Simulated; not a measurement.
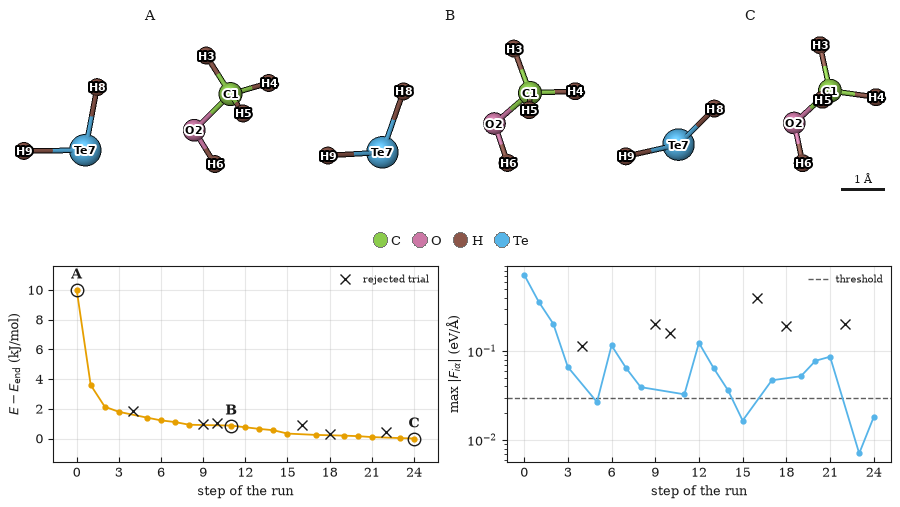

Frames of a relaxation of CH$_{6}$OTe (coarse preliminary run), marked on the history of the run. Style: ball-and-stick. Shown at a tilt.

Computed with RKS PBE-D4/def2-SVP.

The input:
```yaml
crystal:
  periodic: [false, false, false]
  atoms:
    - {symbol: C, position_ang: [0.057100, 0.474800, -1.344300]}
    - {symbol: O, position_ang: [-0.495600, -0.670100, -0.734800]}
    - {symbol: H, position_ang: [-0.314000, 1.330700, -0.783400]}
    - {symbol: H, position_ang: [-0.260000, 0.563600, -2.388900]}
    - {symbol: H, position_ang: [1.151500, 0.465500, -1.296500]}
    - {symbol: H, position_ang: [-0.237200, -1.451500, -1.236500]}
    - {symbol: Te, position_ang: [-0.074600, -0.847000, 2.092100]}
    - {symbol: H, position_ang: [-0.021000, 0.793700, 1.970600]}
    - {symbol: H, position_ang: [0.193900, -0.659800, 3.721700]}
basis:
  gaussian: {orbitals: def2-SVP}
hamiltonian: {xc: pbe, dispersion: d4}
relax: {f_tol: 0.03, max_steps: 250}
```

Run as
```bash
dft run in.yaml --threads 4 --pin off --events-out ev --progress --plain --max-ram 9574MiB
```

Describe the path.

Answer. The atom that moves furthest after the best rigid fit is H8 (0.71 Å). By element the largest moves are H 0.71 Å, Te 0.31 Å, O 0.25 Å, C 0.10 Å. Among the contacts that change: O2–Te7 2.864 → 2.994 Å, Te7–H8 1.646 → 1.681 Å, Te7–H9 1.662 → 1.693 Å, C1–H5 1.095 → 1.117 Å. After 18 accepted moves (24 points after the start) the energy has fallen by 10.0 kJ/mol. The largest force component goes from 0.72 to 0.018 eV/Å. The line search rejected the trial steps at points 4, 9, 10, 16, 18, 22 of the run, counted from 0. The forces were under the threshold at step 5 (counted from 0), but the run went on from there. From step 0 to 11: H5 moves most (0.34 Å), energy −9.16 kJ/mol. From step 11 to 24: H8 moves most (0.58 Å), energy −0.87 kJ/mol.

```tsv
step	E − E(0), kJ/mol	largest force component, eV/Å	note
0	0.00	0.7226	
1	-6.43	0.3582	
2	-7.88	0.2024	
3	-8.23	0.0661	
4	-8.20	0.1133	rejected
5	-8.62	0.0267	
6	-8.81	0.1155	
7	-8.92	0.0643	
8	-9.10	0.0393	
9	-9.06	0.2020	rejected
10	-9.01	0.1603	rejected
11	-9.16	0.0326	
12	-9.27	0.1235	
13	-9.38	0.0646	
14	-9.47	0.0361	
15	-9.69	0.0165	
16	-9.12	0.3969	rejected
17	-9.78	0.0468	
18	-9.75	0.1896	rejected
19	-9.83	0.0521	
20	-9.87	0.0777	
21	-9.93	0.0863	
22	-9.56	0.1998	rejected
23	-10.00	0.0071	
24	-10.02	0.0181
```

Limits of the set-up: the start holds two separate molecules, 2.8 Å apart at their closest, whose relative position is a soft coordinate.

Cost: the run behind this (9 atoms in its input) took 8 s of wall time on 4 threads of AMD EPYC 9R45. The host was shared, so the time is rough. The program was a development build.
